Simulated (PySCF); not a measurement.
**C2GeO: density, localisation and related maps**

The calculation's input:

```
from pyscf import gto, dft

system = gto.M(
    atom='start.xyz',
    max_memory=3720,
    basis='def2-tzvpd',
    verbose=3,
    spin=0,
    charge=0,
)

myscf = dft.RKS(system)
myscf.xc = 'pbe0'
myscf = myscf.density_fit(auxbasis='def2-universal-jkfit')
myscf.max_cycle = 100
myscf.conv_tol = 1e-09
myscf.grids.level = 3
myscf.kernel()
if not myscf.converged:
    myscf = myscf.newton().run(myscf.mo_coeff, myscf.mo_occ)

e_tot = myscf.e_tot
print(f'total energy: {e_tot:.8f} hartree')
grad = myscf.nuc_grad_method().kernel()
dip = myscf.dip_moment()
pop, q = myscf.mulliken_pop()
```

Run with:

```sh
OMP_NUM_THREADS=2 python calc.py
```

Geometry: PBE0-D3(BJ)/def2-SVP.

Theory: Gaussian-basis quantum chemistry of an isolated molecule with PySCF, energy and nuclear gradient, functional PBE0 (PySCF).

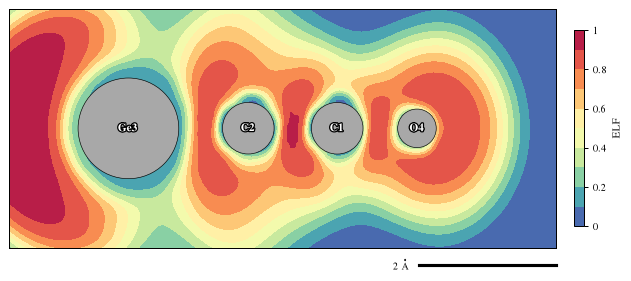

Figure 1. ELF on a plane that holds the molecular axis. Grey discs cover the atomic cores.

**Interpret the plot.**

- The plane passes through C, Ge and O nuclei.
- C–O (1.16 Å): the ELF peaks at about 0.85 between the atoms: a short, multiple covalent bond.
- C–C (1.30 Å): the ELF peaks at about 0.90 between the atoms (a short, multiple covalent bond).
- C–Ge (1.75 Å): the ELF peaks at about 0.85 in the valence shell of C, 0.6 Å from its nucleus, and is about 0.40 at the midpoint.
- The ELF also peaks beside O4, away from the bonds: lone-pair regions.

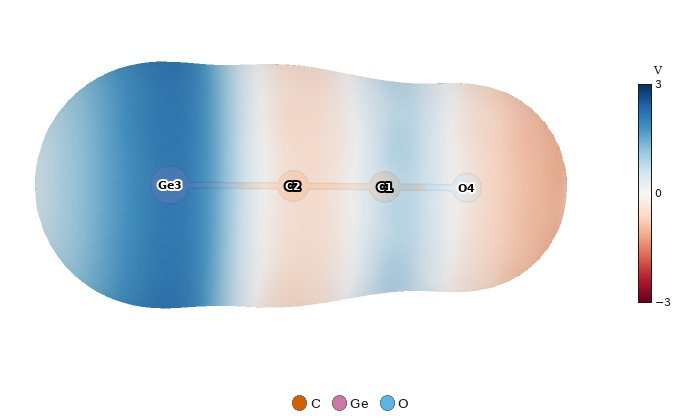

Figure 2. The molecular electrostatic potential painted on the density surface at 0.004 e/bohr³, seen across its widest extent; the colour scale runs from red (negative) to blue (positive).

**Where is the surface potential most negative and most positive?**

The most negative region (about −1.0 V) lies over O4, the most positive (about +2.2 V) over Ge3. O4 is a likely acceptor of a hydrogen bond.

**How polar is the molecule by this calculation?**

Its dipole moment is 2.74 D.

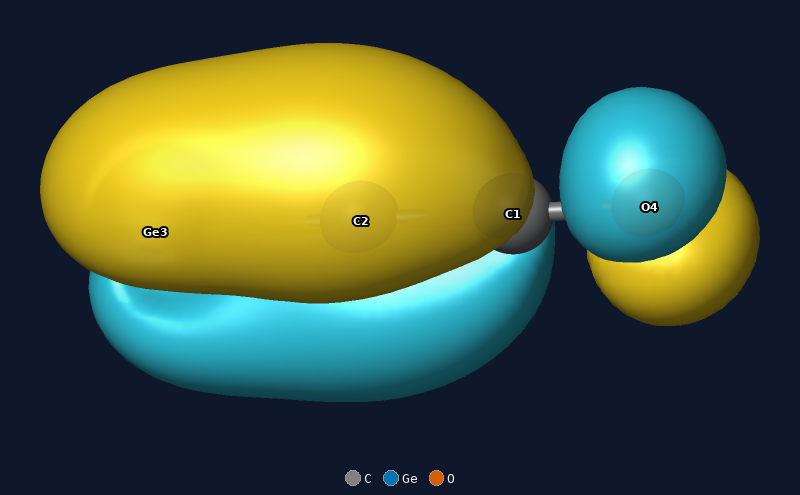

Figure 3. The HOMO at ±0.1 Å⁻³ᐟ² (yellow and cyan are the two phases), seen from one side.

**Describe this orbital and give its energy.**

It lies mainly on C2 (about 45 %), Ge3 (about 25 %), O4 (about 15 %) and C1 (about 15 %). It is one of a degenerate set, so its orientation is arbitrary. Its energy is −7.48 eV.

Cost: the PySCF run behind this (4 atoms in its input) needed 40 s of wall time on 2 threads of Intel Xeon at 2.5 GHz (Skylake/Cascade Lake). The host was shared with other jobs.
